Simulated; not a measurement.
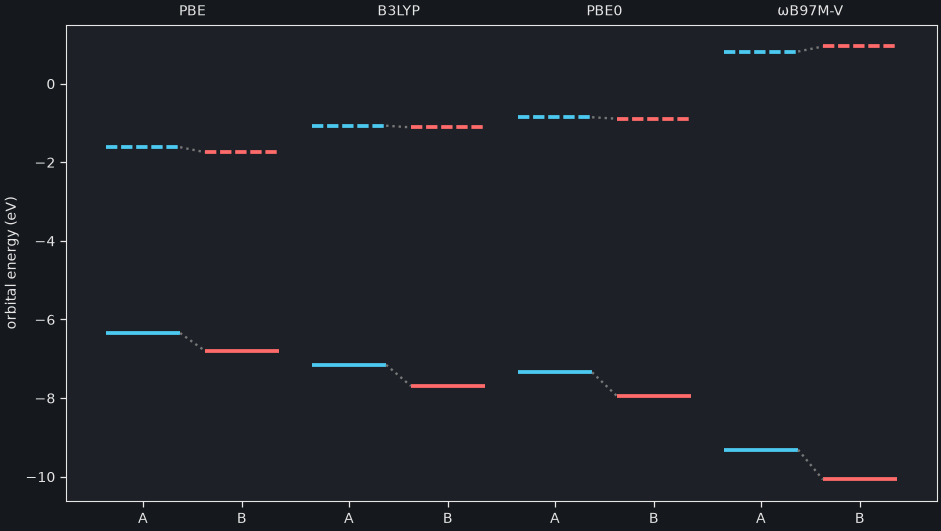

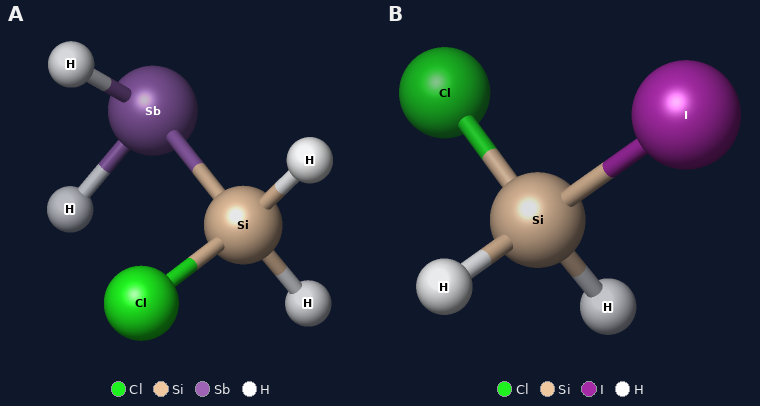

One change: A, SiSbH₄Cl (SMILES Cl[SiH2][SbH2]), becomes B, SiH₂ICl (SMILES Cl[SiH2]I). SbH₂ on Si is replaced by I. HOMO (solid) and LUMO (dashed) computed in def2-TZVPP at PBE0-D4/def2-TZVP geometries, both minima by their frequencies, gas phase. Empty levels above zero depend strongly on the basis.

**What does the change do to HOMO and LUMO?**

PBE: the HOMO falls by 0.45 eV, the LUMO falls by 0.13 eV, and the separation goes from 4.73 to 5.05 eV. B3LYP: the HOMO falls by 0.54 eV, the LUMO falls by 0.04 eV, and the separation goes from 6.08 to 6.58 eV. PBE0: the HOMO falls by 0.60 eV, the LUMO falls by 0.04 eV, and the separation goes from 6.49 to 7.06 eV. ωB97M-V: the HOMO falls by 0.76 eV, the LUMO rises by 0.13 eV, and the separation goes from 10.13 to 11.02 eV.

**Do the functionals agree on the effect?**

Not on every direction; the HOMO shift lies between −0.76 and −0.45 eV and the LUMO shift between −0.13 and 0.13 eV, while the separations themselves differ by up to 6.0 eV between functionals.

Caveats: core potentials past krypton; spin-orbit coupling is left out, and with Sb and I it can shift these values.
